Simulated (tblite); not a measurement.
# Frequency calculation, with input and output: C$_{2}$HB$_{2}$F$_{5}$S

The run: frequency calculation of C$_{2}$HB$_{2}$F$_{5}$S, SMILES FB(F)BSC(F)=C(F)F. Method and program: GFN2-xTB harmonic vibrations, gas phase (tblite 0.8.0).

It belongs to a series of runs on one base structure; here: H on B replaced by BF2.

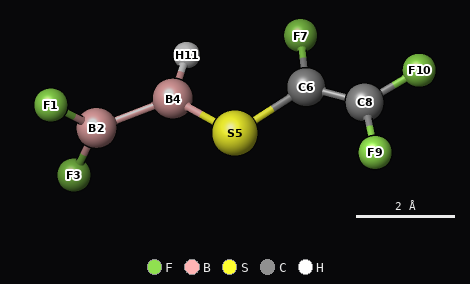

Figure 1. The structure as given in the input (ball-and-stick view, seen at a tilt; atoms are numbered from 1 in the order of the input). Bond lengths as drawn: B–B 1.68 Å, B–F 1.32 Å, B–H 1.17 Å, B–S 1.76 Å, C–C 1.33 Å, C–F 1.32 to 1.34 Å and C–S 1.78 Å.

**Input**
```
{"job": {"kind": "ir", "xc": "GFN2-xTB", "basis": "xTB"}, "charge": 0, "multiplicity": 1}
F      3.688218     0.777885    -0.554388
B      2.889010    -0.215715    -0.202108
F      3.514691    -1.381238    -0.223342
B      1.293822    -0.011770     0.277889
S     -0.010670    -0.113020    -0.897983
C     -1.499837     0.165419     0.040216
F     -1.395114     0.491146     1.332701
C     -2.710838     0.068308    -0.507403
F     -2.919067    -0.248315    -1.772532
F     -3.852308     0.270973     0.129641
H      1.007518     0.198997     1.391266
```

The first line tells a small driver script what to run in tblite; the rest is the geometry in Å.

Run on 1 CPU thread, shared host.

Run as:
```bash
OMP_NUM_THREADS=1 python <driver script> task.json out
```

**Output**
```
mode    cm-1     km/mol
  1       3.6      0.08
  2      30.9      0.00
  3      57.3      4.14
  4      67.5      3.05
  5     148.5      1.91
  6     151.5      0.16
  7     174.5      0.81
  8     268.7      2.02
  9     293.8      7.08
 10     384.2     11.72
 11     412.7     13.13
 12     423.7     36.24
 13     442.5     10.73
 14     464.1      2.11
 15     516.3     44.92
 16     641.8      0.91
 17     665.6     34.32
 18     682.9     15.45
 19     851.2     23.82
 20     971.4    188.35
 21    1016.4     15.84
 22    1150.0    153.94
 23    1210.9    331.54
 24    1215.8    339.58
 25    1221.8    212.73
 26    1732.8    153.46
 27    2664.1     29.42
```

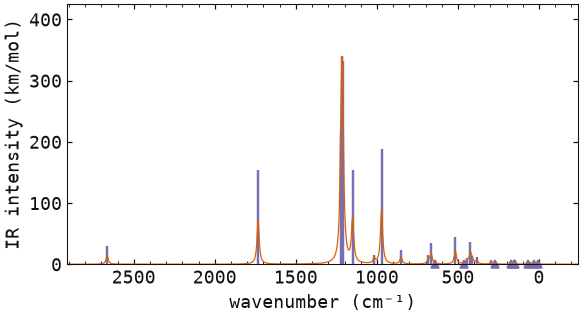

Figure 2. Harmonic infrared spectrum, unscaled: sticks (degenerate modes added up, dark ones marked on the axis) with a Lorentzian envelope of 16 cm⁻¹ full width, scaled to the tallest stick. 27 modes from 4 to 2664 cm⁻¹, none imaginary. The strongest line is at 1216 cm⁻¹ (340 km/mol).

**Summary**

| quantity | value |
| --- | --- |
| outcome | converged |
| total energy | −931.2696 eV |
| zero-point energy | 25.5390 kcal/mol |
| peak memory | 0.18 GiB |

The GFN2-xTB harmonic vibrations run behind this (11 atoms in its input) took 0.35 s of wall time on one thread of Arm Neoverse V1. The machine was shared with other jobs.
